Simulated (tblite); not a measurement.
Geometry relaxation, with input and output: C$_{2}$H$_{12}$FPSi$_{4}$

- system: C$_{2}$H$_{12}$FPSi$_{4}$
- method: GFN2-xTB geometry optimisation, gas phase (tblite 0.8.0)

It belongs to a series of runs on one base structure; here: ring closed by a new Si-C bond.

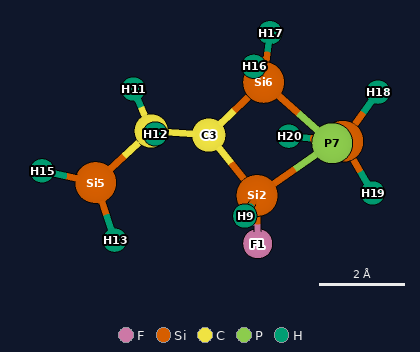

**Figure 1.** The starting structure (ball-and-stick view, seen at a tilt; atoms are numbered from 1 in the order of the input).

Input:
```
{"job": {"kind": "relax", "xc": "GFN2-xTB", "basis": "xTB"}, "charge": 0, "multiplicity": 1}
F     -0.118700     0.252400    -2.770400
Si     0.020800    -0.807000    -1.606000
C     -0.188600     0.023600     0.104400
C     -1.524700    -0.186100     0.828600
Si    -3.007800     0.778600     0.200100
Si     1.267500    -1.011800     0.774500
P      2.092900    -1.352100    -1.219300
Si     2.989100     0.624100    -1.525600
H     -0.849800    -1.991800    -1.775900
H      0.078800     1.085300     0.079000
H     -1.406300     0.102500     1.885300
H     -1.807200    -1.258600     0.850400
H     -3.304100     0.352400    -1.186700
H     -2.686700     2.228900     0.207900
H     -4.190100     0.521700     1.052700
H      0.799400    -2.287300     1.373200
H      2.168300    -0.247200     1.680300
H      4.296200     0.631000    -0.844900
H      3.203000     0.832200    -2.973900
H      2.162700     1.720000    -0.969600
```

The first line tells a small driver script what to run in tblite; the rest is the geometry in Å.

Launch command:
```bash
OMP_NUM_THREADS=1 python <driver script> task.json out
```

The program's output:
```
step      E/eV     max force
  0    -669.65095    1.742
  1    -669.77876    0.711
  2    -669.82114    0.384
  3    -669.83461    0.317
  4    -669.85322    0.343
  5    -669.86571    0.341
  6    -669.87835    0.271
  7    -669.88808    0.263
  8    -669.89722    0.222
  9    -669.90542    0.210
 10    -669.91217    0.194
 11    -669.91703    0.142
 12    -669.92027    0.111
 13    -669.92262    0.097
 14    -669.92494    0.102
 15    -669.92760    0.111
 16    -669.93048    0.138
 17    -669.93293    0.105
 18    -669.93458    0.086
 19    -669.93576    0.072
 20    -669.93703    0.080
 21    -669.93877    0.099
 22    -669.94105    0.136
 23    -669.94337    0.133
 24    -669.94518    0.094
 25    -669.94648    0.094
 26    -669.94755    0.081
 27    -669.94875    0.102
 28    -669.95008    0.115
 29    -669.95129    0.106
 30    -669.95223    0.084
 31    -669.95290    0.076
 32    -669.95334    0.048
 33    -669.95369    0.060
 34    -669.95405    0.056
 35    -669.95448    0.071
 36    -669.95495    0.064
 37    -669.95535    0.045
 38    -669.95567    0.040
 39    -669.95601    0.062
 40    -669.95646    0.083
 41    -669.95702    0.075
 42    -669.95748    0.054
 43    -669.95773    0.033
 44    -669.95789    0.034
 45    -669.95812    0.043
 46    -669.95854    0.070
 47    -669.95916    0.092
 48    -669.95975    0.073
 49    -669.96013    0.029
 50    -669.96038    0.035
 51    -669.96066    0.048
 52    -669.96107    0.065
 53    -669.96152    0.060
 54    -669.96187    0.042
 55    -669.96217    0.039
 56    -669.96250    0.067
 57    -669.96285    0.068
 58    -669.96313    0.038
 59    -669.96332    0.037
 60    -669.96348    0.038
 61    -669.96370    0.057
 62    -669.96403    0.063
 63    -669.96441    0.052
 64    -669.96476    0.045
 65    -669.96509    0.046
 66    -669.96547    0.060
 67    -669.96589    0.058
 68    -669.96626    0.051
 69    -669.96658    0.044
 70    -669.96698    0.055
 71    -669.96752    0.072
 72    -669.96815    0.063
 73    -669.96864    0.041
 74    -669.96889    0.028
 75    -669.96906    0.031
 76    -669.96930    0.036
 77    -669.96961    0.052
 78    -669.96999    0.052
 79    -669.97035    0.047
 80    -669.97066    0.039
 81    -669.97090    0.034
 82    -669.97110    0.034
 83    -669.97130    0.036
 84    -669.97153    0.044
 85    -669.97182    0.045
 86    -669.97213    0.042
 87    -669.97240    0.038
 88    -669.97259    0.030
 89    -669.97272    0.030
 90    -669.97289    0.036
 91    -669.97309    0.041
 92    -669.97335    0.039
 93    -669.97359    0.039
 94    -669.97377    0.025
 95    -669.97391    0.032
 96    -669.97407    0.040
 97    -669.97429    0.043
 98    -669.97454    0.036
 99    -669.97474    0.028
100    -669.97488    0.029
101    -669.97501    0.027
102    -669.97518    0.037
103    -669.97536    0.032
104    -669.97548    0.025
105    -669.97556    0.020
106    -669.97564    0.020
107    -669.97581    0.028
108    -669.97601    0.034
109    -669.97622    0.029
110    -669.97635    0.021
111    -669.97642    0.014
112    -669.97647    0.013
113    -669.97651    0.014
114    -669.97655    0.011
115    -669.97658    0.011
116    -669.97661    0.013
117    -669.97664    0.012
118    -669.97667    0.011
119    -669.97670    0.010
```

Trajectory as extended XYZ (Å, eV, eV/Å), 5 of the 120 frames kept, from step=0 to step=119:
```
20
Properties=species:S:1:pos:R:3:forces:R:3 step=0 energy=-669.65095
F    -0.1187    0.2524   -2.7704   -0.3170   0.6430  -0.9890
Si    0.0208   -0.8070   -1.6060   -1.0350  -0.5010   0.5120
C    -0.1886    0.0236    0.1044   -0.6070  -0.4980   0.0400
C    -1.5247   -0.1861    0.8286    0.1200  -0.3090   0.5910
Si   -3.0078    0.7786    0.2001   -0.4580   0.5310  -0.5980
Si    1.2675   -1.0118    0.7745    0.2810   0.1060   1.7160
P     2.0929   -1.3521   -1.2193    0.9800  -1.0390  -0.6080
Si    2.9891    0.6241   -1.5256    0.5100   0.7790  -0.2700
H    -0.8498   -1.9918   -1.7759    0.2260   0.4470  -0.0980
H     0.0788    1.0853    0.0790   -0.1880  -0.1370  -0.0190
H    -1.4063    0.1025    1.8853    0.1410  -0.1420  -0.1430
H    -1.8072   -1.2586    0.8504    0.3630   0.4260  -0.0730
H    -3.3041    0.3524   -1.1867    0.0280   0.0930   0.2460
H    -2.6867    2.2289    0.2079   -0.1000  -0.3320   0.0290
H    -4.1901    0.5217    1.0527    0.2630   0.0380  -0.1250
H     0.7994   -2.2873    1.3732    0.1310   0.3470  -0.1720
H     2.1683   -0.2472    1.6803   -0.2500  -0.2770  -0.1510
H     4.2962    0.6310   -0.8449   -0.1780  -0.0320  -0.0330
H     3.2030    0.8322   -2.9739   -0.1130  -0.0570   0.2860
H     2.1627    1.7200   -0.9696    0.2020  -0.0850  -0.1420
20
Properties=species:S:1:pos:R:3:forces:R:3 step=30 energy=-669.95223
F    -0.3638    0.3439   -2.7417    0.0120  -0.0040   0.0050
Si   -0.0613   -0.7737   -1.6076   -0.0130   0.0000   0.0150
C    -0.2600   -0.0933    0.1668   -0.0420   0.0260   0.0000
C    -1.5793   -0.2562    0.9113   -0.0380  -0.0150   0.0240
Si   -2.9883    0.7703    0.1503   -0.0180  -0.0050   0.0040
Si    1.2892   -0.9790    0.8780    0.0810  -0.0180  -0.0130
P     2.0843   -1.3062   -1.2107    0.0230   0.0620  -0.0020
Si    3.0839    0.6584   -1.5876   -0.0150  -0.0490   0.0030
H    -0.8922   -1.9032   -1.9891    0.0020   0.0150  -0.0070
H    -0.0277    0.9765    0.1176   -0.0080   0.0420   0.0200
H    -1.4340    0.0474    1.9517   -0.0040   0.0220   0.0040
H    -1.8538   -1.3116    0.9480    0.0010  -0.0250  -0.0440
H    -3.2236    0.3411   -1.2282    0.0080   0.0130   0.0060
H    -2.6057    2.1850    0.1937   -0.0150  -0.0160  -0.0130
H    -4.1973    0.5663    0.9519   -0.0100   0.0050  -0.0020
H     0.9406   -2.2699    1.4688   -0.0060  -0.0300   0.0060
H     2.0882   -0.1842    1.8090    0.0320   0.0180   0.0140
H     4.3706    0.5850   -0.8948    0.0090  -0.0020  -0.0040
H     3.2642    0.7768   -3.0321   -0.0020  -0.0060  -0.0020
H     2.3608    1.8374   -1.0914    0.0040  -0.0340  -0.0150
20
Properties=species:S:1:pos:R:3:forces:R:3 step=60 energy=-669.96348
F    -0.3231    0.4791   -2.6659    0.0110   0.0000   0.0030
Si   -0.0614   -0.6817   -1.5656   -0.0020   0.0010  -0.0100
C    -0.2740   -0.0596    0.2286    0.0080   0.0070  -0.0180
C    -1.6155   -0.2988    0.9156    0.0090   0.0110  -0.0060
Si   -3.0212    0.7251    0.1391   -0.0010   0.0010   0.0030
Si    1.3008   -0.9368    0.9159    0.0010  -0.0060  -0.0070
P     2.0620   -1.2916   -1.1815   -0.0010  -0.0070   0.0010
Si    3.1367    0.6072   -1.6450    0.0140   0.0290  -0.0060
H    -0.9315   -1.7676   -1.9841    0.0090   0.0020  -0.0200
H    -0.0698    1.0178    0.2341   -0.0360   0.0110   0.0010
H    -1.5254   -0.0472    1.9755    0.0010  -0.0020   0.0060
H    -1.8596   -1.3622    0.8727    0.0080   0.0080   0.0180
H    -3.2231    0.3154   -1.2507   -0.0020  -0.0050   0.0090
H    -2.6525    2.1424    0.1922   -0.0060  -0.0010   0.0120
H    -4.2486    0.5114    0.9103    0.0090  -0.0090  -0.0040
H     0.9788   -2.2241    1.5319   -0.0050  -0.0060  -0.0030
H     2.1391   -0.1308    1.8036   -0.0030   0.0160   0.0110
H     4.4334    0.5272   -0.9693   -0.0190  -0.0170  -0.0110
H     3.2954    0.6587   -3.0972    0.0050  -0.0170   0.0160
H     2.4543    1.8270   -1.1961    0.0010  -0.0160   0.0050
20
Properties=species:S:1:pos:R:3:forces:R:3 step=89 energy=-669.97272
F    -0.1521    0.7221   -2.5836   -0.0140  -0.0060  -0.0020
Si   -0.0496   -0.5416   -1.5717    0.0100   0.0090   0.0060
C    -0.3055    0.0112    0.2423   -0.0070   0.0060  -0.0010
C    -1.6312   -0.3276    0.9201   -0.0040   0.0030   0.0030
Si   -3.1052    0.6245    0.1823   -0.0030  -0.0080   0.0040
Si    1.2826   -0.8326    0.9436   -0.0040   0.0040  -0.0170
P     2.0183   -1.2964   -1.1387    0.0000  -0.0200  -0.0220
Si    3.2332    0.4833   -1.7089    0.0150   0.0210  -0.0040
H    -0.9562   -1.5175   -2.1507    0.0030   0.0000   0.0120
H    -0.1694    1.0979    0.2887   -0.0010   0.0050  -0.0110
H    -1.5507   -0.0972    1.9858   -0.0080   0.0000   0.0070
H    -1.8051   -1.4036    0.8554   -0.0130   0.0040  -0.0020
H    -3.2626    0.2665   -1.2269    0.0010   0.0090  -0.0140
H    -2.8550    2.0615    0.3172    0.0070   0.0010  -0.0040
H    -4.3232    0.2788    0.9183    0.0050  -0.0180   0.0140
H     0.9637   -2.0858    1.6287    0.0060  -0.0020  -0.0010
H     2.1154    0.0243    1.7881    0.0110   0.0100   0.0050
H     4.5307    0.3409   -1.0475   -0.0080  -0.0180   0.0100
H     3.3783    0.4378   -3.1626   -0.0030  -0.0090   0.0120
H     2.6383    1.7642   -1.3158    0.0080   0.0080   0.0040
20
Properties=species:S:1:pos:R:3:forces:R:3 step=119 energy=-669.97670
F    -0.1349    0.8456   -2.5593    0.0020   0.0030  -0.0050
Si   -0.0686   -0.4456   -1.5799    0.0040   0.0000   0.0020
C    -0.3322    0.0720    0.2433   -0.0020  -0.0030   0.0000
C    -1.6417   -0.3388    0.9145    0.0000   0.0000   0.0020
Si   -3.1675    0.5554    0.2116    0.0030   0.0010   0.0010
Si    1.2778   -0.7456    0.9296    0.0020   0.0040   0.0000
P     1.9692   -1.2762   -1.1508    0.0000  -0.0050   0.0000
Si    3.3184    0.4001   -1.7281   -0.0030  -0.0070   0.0060
H    -0.9919   -1.3860   -2.1890   -0.0050  -0.0040  -0.0020
H    -0.2386    1.1617    0.3132   -0.0090  -0.0030   0.0010
H    -1.5696   -0.1312    1.9858   -0.0010   0.0000   0.0010
H    -1.7684   -1.4197    0.8246   -0.0040   0.0010  -0.0020
H    -3.3026    0.2682   -1.2167    0.0030   0.0020   0.0010
H    -3.0084    1.9970    0.4191    0.0010  -0.0020   0.0010
H    -4.3564    0.0865    0.9278    0.0040   0.0000   0.0000
H     0.9911   -1.9741    1.6711   -0.0010   0.0020   0.0000
H     2.1278    0.1482    1.7191    0.0010   0.0000  -0.0030
H     4.5826    0.1484   -1.0352   -0.0010   0.0050  -0.0020
H     3.4829    0.3142   -3.1773    0.0010   0.0050   0.0020
H     2.8259    1.7306   -1.3596    0.0030  -0.0010  -0.0030
```

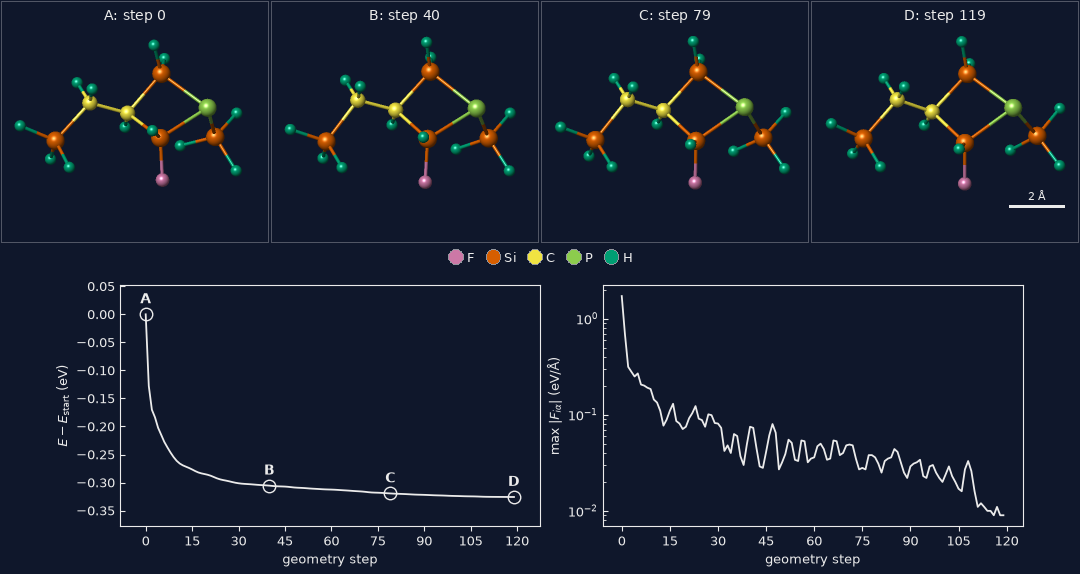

**Figure 2.** Frames of the relaxation (ball-and-stick view, seen at a tilt) above the curves, on which the letters mark them (steps are counted from 0).

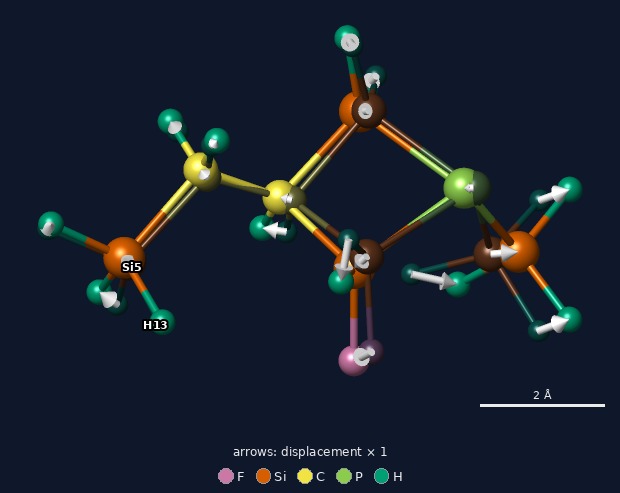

**Figure 3.** Start (faint) and end (solid) with the displacements as white arrows, at true length (ball-and-stick view, seen at a tilt). The two geometries are laid on each other by the best rigid fit. The largest move after the best rigid fit is that of H20, 0.78 Å. Largest moves by element: H 0.78 Å, F 0.61 Å, Si 0.46 Å, C 0.21 Å, P 0.16 Å. Distances before and after: Si6–P7 2.185 → 2.256 Å, Si2–P7 2.177 → 2.242 Å, F1–Si2 1.580 → 1.622 Å, P7–Si8 2.191 → 2.228 Å. Among the angles that change: F1–Si2–H9 113.6° → 103.7°, Si2–C3–Si6 89.7° → 96.3°, C3–Si2–H9 112.7° → 119.2°. After 119 geometry steps the energy has fallen by 0.326 eV. The largest force component goes from 1.7 to 0.009 eV/Å. (Atoms are counted from 1 in the order of the input.)

Results in brief:

- outcome: converged
- total energy: −669.9767 eV
- hardware: 1 CPU thread, shared host
- wall time: 2.7 s
- peak memory: 0.18 GiB

Hardware: one thread of Arm Neoverse N1. The machine was shared with other jobs.
